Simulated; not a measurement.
# What HfO2 (model cell, started as fluorite) distorts into, part 2 of 3

Wanted: the energy along a soft mode of HfO2 (model cell, started as fluorite) and the structure at the end.

DFT PBE, scalar-relativistic, plane waves, PAW; PAW set soft_1.

So far, highest frequency on the path or at a solved wavevector (cm⁻¹): step 2 (response at finite wavevector) 676. Also lowest frequency on the path (cm⁻¹): step 2 -230.

## 5. Energy along the mode, all amplitudes (two of the runs are shown above)

An imaginary frequency means negative curvature, so the energy should fall and then rise again as anharmonic terms take over.

Numbers from this step:

| Item | Value |
| --- | --- |
| depth at the lowest point sampled | 1.125 meV/atom |
| largest atomic shift at that point | 0.14 Å |

Table of energy from the parent by largest atomic shift:

```tsv
largest atomic shift (Å)	energy from the parent (meV/atom)
0.000	0
0.040	-0.236
0.080	-0.781
0.140	-1.12
0.220	3.02
0.320	24.3
```

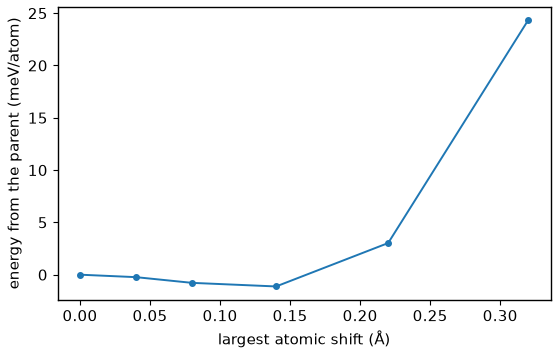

Energy from the parent against largest atomic shift.

Displacement at unit largest shift by atom:

```tsv
atom	x (Å)	y (Å)	z (Å)	size
Hf1	0.00	0.00	0.00	0.00
Hf2	0.00	0.00	0.00	0.00
Hf3	0.00	0.00	0.00	0.00
Hf4	0.00	0.00	0.00	0.00
O5	-1.00	0.00	0.00	1.00
O6	1.00	0.00	0.00	1.00
O7	0.00	0.00	-1.00	1.00
O8	0.00	0.00	1.00	1.00
O9	0.00	0.00	1.00	1.00
O10	0.00	0.00	-1.00	1.00
O11	1.00	0.00	0.00	1.00
O12	-1.00	0.00	0.00	1.00
```

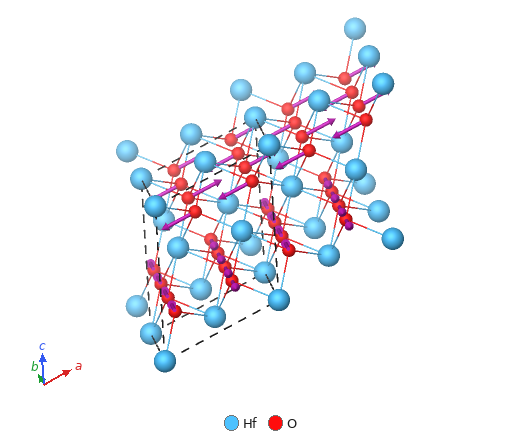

Displacement at unit largest shift as arrows, the longest 1 Å. 2×2×1 cells are drawn. Some periodic images of atoms are drawn too.

The lowest of the steps tried is at 0.14 Å, 1.12 meV/atom below the parent; the bottom of the well need not coincide with a step.

## 6. Relaxation from the frozen mode

Starting from the lowest point found, all atoms and the cell are let go, so that strain and other modes of the same symmetry can join in.

File input.yaml:

```yaml
crystal:
  lattice:
    - [0.0, 0.0, -5.0980907072]
    - [5.0980907072, 0.0, 0.0]
    - [2.5490453536, -5.0980907072, -2.5490453536]
  atoms:
    - { symbol: Hf, position: [0.75, 0.25, 0.5] }
    - { symbol: Hf, position: [0.25, 0.75, 0.5] }
    - { symbol: Hf, position: [0.5, 0.5, 0.0] }
    - { symbol: Hf, position: [0.0, 0.0, 0.0] }
    - { symbol: O, position: [0.625, 0.5975387389, 0.25] }
    - { symbol: O, position: [0.125, 0.1524612611, 0.25] }
    - { symbol: O, position: [0.4024612611, 0.875, 0.75] }
    - { symbol: O, position: [0.8475387389, 0.375, 0.75] }
    - { symbol: O, position: [0.3475387389, 0.375, 0.75] }
    - { symbol: O, position: [0.9024612611, 0.875, 0.75] }
    - { symbol: O, position: [0.125, 0.6524612611, 0.25] }
    - { symbol: O, position: [0.625, 0.0975387389, 0.25] }
kpoints:
  mp_grid: { grid: [6, 6, 6] }
hamiltonian:
  xc: pbe
  pseudopotentials: { kind: paw, paw: { folder: soft_1 } }
scf:
  occupations: { method: fixed }
output:
  forces: true
  stress: true
  eigenvalues: true
relax:
  adjacent_minimum: "off"
  f_tol: 0.002
  max_steps: 120
  cell: { stress_tol: 0.03 }
```

Run with:

```bash
> dft run input.yaml --threads 4 --pin off --max-ram 16384MiB --backend cpu --events-out ev --progress --plain --runs-dir out
```

Numbers of over 12 decimals in the logs are rounded to 6 here.

What it wrote:

```text
[...]
Crystal: 12 atoms, lattice volume = 132.502 Å³
Basis set: ecut = 420 eV, 2577 PW (Γ), exchange–correlation on 72×72×90 points (8 copies of the dense FFT grid, shifted against one another)
Bands: 92, of which v1, the nominal top of the filled ones, is band 76 counted from 1 (75 counted from 0)
Symmetry: 16 space group operations
[...]
k-points: 30 of 216
[...]
SCF iter   1: F=—  HF=-67451.071178 eV  |F-HF|=—  |Δ(HF+E_count)|=         —  Δρ=8.57e-2  dr2=7.17e0  ethr=3.10e-3  ⟨swp⟩=4.2  Hψ=7614  notcnv=0  defer=292
[...]
SCF iter  10: F=-67449.039785 eV  HF=-67449.039785 eV  |F-HF|=5.36e-9  |Δ(HF+E_count)|=   4.57e-7  Δρ=1.87e-6  dr2=2.26e-9  ethr=6.58e-11  ⟨swp⟩=14.0  Hψ=15884  notcnv=0
SCF 1 converged in 10 iterations: F = -67449.039785 eV  dr2 = 2.26e-9
[...]
relax step   1: F+E_penalty+E_count = -67449.03978499 eV  Δ(F+E_penalty+E_count) = +0.000e0 eV  max|allowed force component| = 1.398e-2 eV/Å  Δτ_max = 0.0000 Å  P = +1.860 GPa  Ω = 132.502 Å³  (10 SCF iters, dr2 threshold 1.00e-7 eV, accepted)
Crystal: 12 atoms, lattice volume = 133.729 Å³
Basis set: ecut = 420 eV, 2593 PW (Γ), exchange–correlation on 72×72×90 points (8 copies of the dense FFT grid, shifted against one another)
[...]
iter 1 solved again at ethr=1.84e-6 eV; its pass at ethr=3.10e-3 eV (dr2=2.80e-3 eV) is discarded
[...]
SCF iter   6: F=-67449.041003 eV  HF=-67449.041003 eV  |F-HF|=3.40e-7  |Δ(HF+E_count)|=   1.42e-6  Δρ=1.38e-5  dr2=1.90e-7  ethr=7.89e-10  ⟨swp⟩=11.6  Hψ=17289  notcnv=0
SCF 2 converged in 6 iterations: F = -67449.041003 eV  dr2 = 1.90e-7
relax step   2: F+E_penalty+E_count = -67449.04100301 eV  Δ(F+E_penalty+E_count) = -1.218e-3 eV  max|allowed force component| = 1.046e-2 eV/Å  Δτ_max = 0.0012 Å  P = -0.439 GPa  Ω = 133.729 Å³  energy of the carried Pulay correction = -4.127e-3 eV  (6 SCF iters, dr2 threshold 1.20e-6 eV, accepted)
Crystal: 12 atoms, lattice volume = 133.507 Å³
[...]
SCF iter   4: F=-67449.042047 eV  HF=-67449.042047 eV  |F-HF|=1.38e-7  |Δ(HF+E_count)|=   3.94e-7  Δρ=1.83e-5  dr2=4.65e-7  ethr=3.95e-10  ⟨swp⟩=9.4  Hψ=16919  notcnv=0
SCF 3 converged in 4 iterations: F = -67449.042047 eV  dr2 = 4.65e-7
[...]
relax step   3: F+E_penalty+E_count = -67449.04204701 eV  Δ(F+E_penalty+E_count) = -1.044e-3 eV  max|allowed force component| = 5.551e-3 eV/Å  Δτ_max = 0.0002 Å  P = -0.023 GPa  Ω = 133.507 Å³  energy of the carried Pulay correction = -3.381e-3 eV  (4 SCF iters, dr2 threshold 6.00e-7 eV, accepted)
[...]
relax step   4: F+E_penalty+E_count = -67449.04219624 eV  Δ(F+E_penalty+E_count) = -1.492e-4 eV  max|allowed force component| = 4.846e-3 eV/Å  Δτ_max = 0.0002 Å  P = +0.043 GPa  Ω = 133.477 Å³  energy of the carried Pulay correction = -3.281e-3 eV  (4 SCF iters, dr2 threshold 1.06e-7 eV, accepted)
[...]
relax step   5: F+E_penalty+E_count = -67449.04105177 eV  Δ(F+E_penalty+E_count) = +1.144e-3 eV  max|allowed force component| = 7.492e-3 eV/Å  Δτ_max = 0.0170 Å  P = -0.038 GPa  Ω = 133.777 Å³  energy of the carried Pulay correction = -4.286e-3 eV  (7 SCF iters, dr2 threshold 2.70e-8 eV, rejected (line search))
[...]
relax step   6: F+E_penalty+E_count = -67449.04194171 eV  Δ(F+E_penalty+E_count) = +2.545e-4 eV  max|allowed force component| = 4.579e-4 eV/Å  Δτ_max = 0.0068 Å  P = -0.006 GPa  Ω = 133.602 Å³  energy of the carried Pulay correction = -3.701e-3 eV  (9 SCF iters, accepted)
[...]
relax step   7: F+E_penalty+E_count = -67449.04574218 eV  Δ(F+E_penalty+E_count) = -3.800e-3 eV  max|allowed force component| = 2.073e-4 eV/Å  Δτ_max = 0.0000 Å  P = +0.042 GPa  Ω = 133.602 Å³  stress off target by 4.69e-2 GPa  SCF on the basis re-selected at this cell (its energy is not comparable with the rows above)  (7 SCF iters)
[...]
relax step   8: F+E_penalty+E_count = -67449.04560564 eV  Δ(F+E_penalty+E_count) = +1.365e-4 eV  max|allowed force component| = 2.619e-5 eV/Å  Δτ_max = 0.0010 Å  P = -0.008 GPa  Ω = 133.645 Å³  energy of the carried Pulay correction = -1.421e-4 eV  (6 SCF iters, dr2 threshold 5.51e-9 eV, accepted)
[...]
SCF iter   6: F=-67449.045768 eV  HF=-67449.045768 eV  |F-HF|=4.37e-11  |Δ(HF+E_count)|=  2.91e-11  Δρ=5.44e-8  dr2=2.46e-12  ethr=1.00e-12  ⟨swp⟩=4.8  Hψ=10179  notcnv=0
SCF 9 converged in 6 iterations: F = -67449.045768 eV  dr2 = 2.46e-12
relax step   9: F+E_penalty+E_count = -67449.04576750 eV  Δ(F+E_penalty+E_count) = -1.619e-4 eV  max|allowed force component| = 1.369e-5 eV/Å  Δτ_max = 0.0000 Å  P = -0.007 GPa  Ω = 133.645 Å³  stress off target by 7.61e-3 GPa  SCF on the basis re-selected at this cell (its energy is not comparable with the rows above)  (6 SCF iters)
[...]
SCF converged after 6 iterations
Free energy (F): -67449.045768 eV
[...]
Internal energy: -67449.045768 eV  (E = F + TS)
E sigma→0 (E₀):  -67449.045768 eV
Fermi energy:    14.172158 eV
[...]
--- Forces (eV/Å), atoms counted from 1 ---
  atom   1  Hf     0.00000000     0.00000000    -0.00000000
  atom   2  Hf     0.00000000    -0.00000000     0.00000000
  atom   3  Hf    -0.00000000    -0.00000000    -0.00000000
  atom   4  Hf    -0.00000000    -0.00000000     0.00000000
  atom   5  O     -0.00001369     0.00000000    -0.00000000
  atom   6  O      0.00001369     0.00000000    -0.00000000
  atom   7  O      0.00000000     0.00000000    -0.00001369
  atom   8  O      0.00000000     0.00000000     0.00001369
  atom   9  O     -0.00000000    -0.00000000     0.00001369
  atom  10  O     -0.00000000     0.00000000    -0.00001369
  atom  11  O      0.00001369    -0.00000000     0.00000000
  atom  12  O     -0.00001369    -0.00000000     0.00000000
  max |Σ_I F_I| component: 3.47e-18 eV/Å
--- Stress (GPa, compression-positive) ---
       -0.007607      -0.000000      -0.000000
       -0.000000      -0.006500      -0.000000
       -0.000000      -0.000000      -0.007607
  P = ⅓ Tr σ = -0.0072 GPa (-0.072 kbar)
--- Band table (eV; the first three rows and the last of 30) ---
  k-point 0: bands = [... 72 lower, 13.7259, 13.7708, 13.9780, 14.1722, 18.3168, 18.3194, 18.4768, 19.0241, ... 12 higher]
  k-point 1: bands = [... 72 lower, 13.7088, 13.7088, 13.7978, 14.0249, 18.3853, 18.5416, 18.6038, 18.7261, ... 12 higher]
  k-point 2: bands = [... 72 lower, 13.7418, 13.7418, 13.9400, 14.0664, 18.3146, 18.3868, 18.5978, 18.8363, ... 12 higher]
  k-point 29: bands = [... 72 lower, 12.8238, 12.8238, 13.3350, 13.3350, 18.6442, 18.6442, 18.7903, 18.7903, ... 12 higher]
--- Relaxed structure (7 steps of the walk, 6 accepted, 2 SCFs on fresh bases) ---
  F+E_penalty+E_count = -67449.04576750 eV   max|allowed force component| = 1.369e-5 eV/Å   (the final SCF, on the basis selected at the relaxed cell)
  cell:  # Å, volume = 133.6449 Å³
    - [0.0, 0.0, -5.113109]
    - [5.113109, 0.0, 0.0]
    - [2.556555, -5.111900, -2.556555]
  atoms:
    - { symbol: Hf, position: [0.75, 0.250000, 0.500000] }
    - { symbol: Hf, position: [0.250000, 0.75, 0.500000] }
    - { symbol: Hf, position: [0.5, 0.5, 0] }
    - { symbol: Hf, position: [0, 0, 0] }
    - { symbol: O, position: [0.625000, 0.595695, 0.250000] }
    - { symbol: O, position: [0.125000, 0.154305, 0.250000] }
    - { symbol: O, position: [0.404305, 0.875000, 0.75] }
    - { symbol: O, position: [0.845695, 0.375, 0.75] }
    - { symbol: O, position: [0.345695, 0.375, 0.75] }
    - { symbol: O, position: [0.904305, 0.875000, 0.75] }
    - { symbol: O, position: [0.125000, 0.654305, 0.250000] }
    - { symbol: O, position: [0.625000, 0.095695, 0.250000] }
```

It took 83 s on 4 threads of Arm Neoverse V1, shared host; peak memory 0.74 GiB; 5.4 min of CPU time.

Relaxation path:

```tsv
step	energy less that of the first step (eV)	largest force component (eV/Å)	pressure (GPa)	volume (Å³)
1	0.0000	0.0140	1.86	132.50
2	-0.0012	0.0105	-0.44	133.73
3	-0.0023	0.0056	-0.02	133.51
4	-0.0024	0.0048	0.04	133.48
5	-0.0013	0.0075	-0.04	133.78
6	-0.0022	0.0005	-0.01	133.60
7*	-0.0060	0.0002	0.04	133.60
8	-0.0058	0.0000	-0.01	133.64
9*	-0.0060	0.0000	-0.01	133.64
```

Relaxation steps marked * repeat the geometry before them on a plane-wave basis chosen anew for their cell, so energy and pressure can jump there. Relaxation step 5 was tried and not accepted.

Forces are held to the 16 operations that the run works with; a distortion that breaks them can't arise in this run.

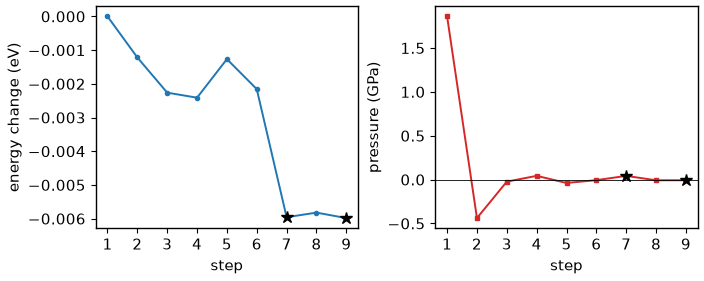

Energy and pressure along the relaxation. Stars mark steps on a basis chosen anew.

```tsv
conventional cell, symmetrised	before	after	change
a (Å)	5.098	5.113	+0.3 %
b (Å)	5.098	5.113	+0.3 %
c (Å)	10.196	10.224	+0.3 %
volume (Å³/atom)	11.04	11.14	+0.9 %
```

The relaxed structure:

```cif
data_structure
_symmetry_space_group_name_H-M 'P 1'
_symmetry_Int_Tables_number 1
_cell_length_a 5.1131
_cell_length_b 5.1131
_cell_length_c 6.2613
_cell_angle_alpha 65.901
_cell_angle_beta 65.901
_cell_angle_gamma 90.000
_cell_volume 133.64
loop_
_atom_site_label
_atom_site_type_symbol
_atom_site_fract_x
_atom_site_fract_y
_atom_site_fract_z
_atom_site_occupancy
Hf1 Hf 0.75000 0.25000 0.50000 1
Hf2 Hf 0.25000 0.75000 0.50000 1
Hf3 Hf 0.50000 0.50000 0.00000 1
Hf4 Hf 0.00000 0.00000 0.00000 1
O5 O 0.62500 0.59569 0.25000 1
O6 O 0.12500 0.15431 0.25000 1
O7 O 0.40431 0.87500 0.75000 1
O8 O 0.84569 0.37500 0.75000 1
O9 O 0.34569 0.37500 0.75000 1
O10 O 0.90431 0.87500 0.75000 1
O11 O 0.12500 0.65431 0.25000 1
O12 O 0.62500 0.09569 0.25000 1
```

This step gave:

```
pressure          : -0.007238 GPa
gap on the k-mesh : 3.983 eV
volume per atom   : 11.14 Å³
```

The distorted start has space group I4_1/acd; the relaxation ends in I4_1/acd.

## 7. The new phase in its own primitive cell

The relaxed structure is symmetrised, reduced to its primitive cell and relaxed tightly, as its phonons need.

File input.yaml:

```yaml
crystal:
  lattice:
    - [-2.5565546373, 2.5565546373, 5.1118999614]
    - [2.5565546373, -2.5565546373, 5.1118999614]
    - [2.5565546373, 2.5565546373, -5.1118999614]
  atoms:
    - { symbol: Hf, position: [0.75, 0.25, 0.5] }
    - { symbol: Hf, position: [0.25, 0.75, 0.5] }
    - { symbol: Hf, position: [0.5, 0.5, 0.0] }
    - { symbol: Hf, position: [0.0, 0.0, 0.0] }
    - { symbol: O, position: [0.8456949731, 0.875, 0.4706949731] }
    - { symbol: O, position: [0.4043050269, 0.375, 0.5293050269] }
    - { symbol: O, position: [0.625, 0.1543050269, 0.0293050269] }
    - { symbol: O, position: [0.125, 0.5956949731, 0.9706949731] }
    - { symbol: O, position: [0.125, 0.0956949731, 0.4706949731] }
    - { symbol: O, position: [0.625, 0.6543050269, 0.5293050269] }
    - { symbol: O, position: [0.9043050269, 0.375, 0.0293050269] }
    - { symbol: O, position: [0.3456949731, 0.875, 0.9706949731] }
kpoints:
  mp_grid: { grid: [6, 6, 6] }
hamiltonian:
  xc: pbe
  pseudopotentials: { kind: paw, paw: { folder: soft_1 } }
scf:
  occupations: { method: fixed }
output:
  forces: true
  stress: true
  eigenvalues: true
relax:
  adjacent_minimum: "off"
  f_tol: 0.001
  max_steps: 60
  cell: { stress_tol: 0.01 }
```

What it wrote:

```text
[...]
Crystal: 12 atoms, lattice volume = 133.645 Å³
Basis set: ecut = 420 eV, 2585 PW (Γ), exchange–correlation on 90×90×90 points (8 copies of the dense FFT grid, shifted against one another)
Bands: 92, of which v1, the nominal top of the filled ones, is band 76 counted from 1 (75 counted from 0)
Symmetry: 16 space group operations
[...]
k-points: 30 of 216
[...]
- { symbol: O, position: [0.845695, 0.875, 0.470695] }
    - { symbol: O, position: [0.4043050269, 0.375000, 0.5293050269] }
    - { symbol: O, position: [0.625, 0.154305, 0.029305] }
    - { symbol: O, position: [0.125, 0.595695, 0.970695] }
    - { symbol: O, position: [0.125, 0.095695, 0.470695] }
    - { symbol: O, position: [0.625000, 0.654305, 0.5293050269] }
    - { symbol: O, position: [0.904305, 0.375000, 0.029305] }
    - { symbol: O, position: [0.345695, 0.875000, 0.970695] }
[key lines of the parts left out:]
SCF converged after 6 iterations
Free energy (F): -67449.045768 eV
Fermi energy:    14.172157 eV
P = ⅓ Tr σ = -0.0072 GPa (-0.072 kbar)
```

Wall time 21 s (4 threads); peak memory 0.76 GiB; 82 s of CPU time.

Little changed from the start: no atom moved by 0.005 Å and no cell edge by 0.1 %.

This step gave:

```yaml
pressure: -0.007235 GPa
direct_gap_on_mesh: 4.109 eV
```

The largest force component left is 0.014 meV/Å and the pressure is -0.007 GPa, within the tolerances set. The cell now holds 11.14 Å³/atom.

(Continued in part 3 of 3.)

[Logs are printed without paths, hosts, clocks, repeated set-up lines and the standing remarks that a program may print on its own settings, such as how far it seeks lower states.]

[Hosts, paths, dates, database ids (printed as entryN), source tags and the programs' standing remarks are cut or masked in the printed files.]
